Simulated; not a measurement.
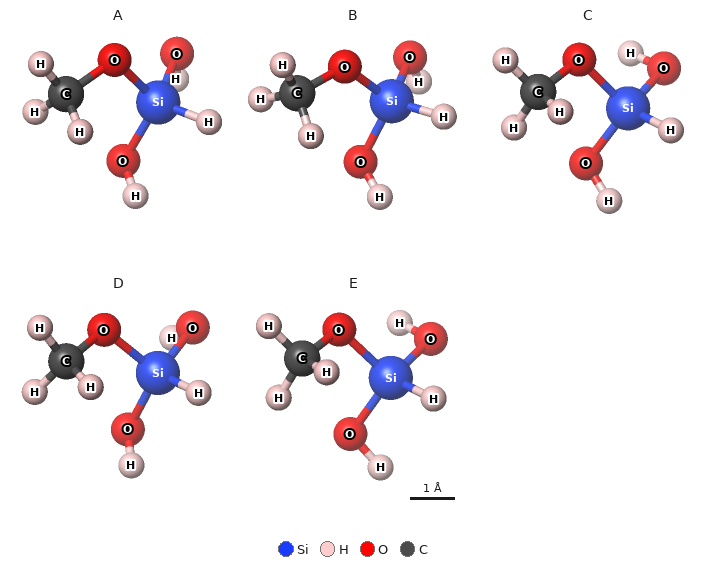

5 geometries from one relaxation of CH6O3Si, in shuffled order. The picture is a ball-and-stick view, seen from a free direction.

The run prepares the start of a later molecular dynamics calculation, from a guessed geometry.

Computed with RKS BLYP-D4/STO-3G. Settings: no spin polarisation; force threshold 0.02 eV/Å; at most 40 steps.

### Order the frames from highest to lowest energy.

B, A, D, C, E. They are steps 0, 5, 11, 16, 27, at +61.8 kJ/mol, +16.3 kJ/mol, +9.55 kJ/mol, +2.79 kJ/mol relative to the last. The largest move after the best rigid fit is that of an H atom, 0.96 Å. Largest moves by element: H 0.96 Å, O 0.59 Å, Si 0.20 Å, C 0.13 Å. Some distances before and after: C–O 1.420 → 1.484 Å, O–Si 1.679 → 1.739 Å, H–O 1.010 → 1.040 Å, C–H 1.110 → 1.122 Å. Among the angles between lasting bonds that change: Si–O–C 125.0° → 110.4°, Si–O–H 109.5° → 103.2°, Si–O–H 109.5° → 103.6°. Among other motions, groups turn about O–Si by about 90°, O–Si by about 50°, O–Si by about 35°. Over 22 accepted moves (27 points after the start) the energy falls by 61.8 kJ/mol. The largest force component goes from 2.4 to 0.0099 eV/Å. The line search rejected the trial steps at points 4, 8, 12, 19, 24 of the run, counted from 0.

Limits of the set-up: STO-3G is a minimal basis, so the numbers are rough.

Cost: the BLYP-D4/STO-3G relaxation behind this (11 atoms in its input) took 52 s on one thread of AMD EPYC 7R43 (Zen 3), with a peak memory of 0.14 GiB. Launch command: `dft run input.yaml --threads 1 --pin off --max-ram 2048MiB --backend cpu --events-out ev --progress --plain --runs-dir out`. The host was shared with other jobs. The program was a development build.
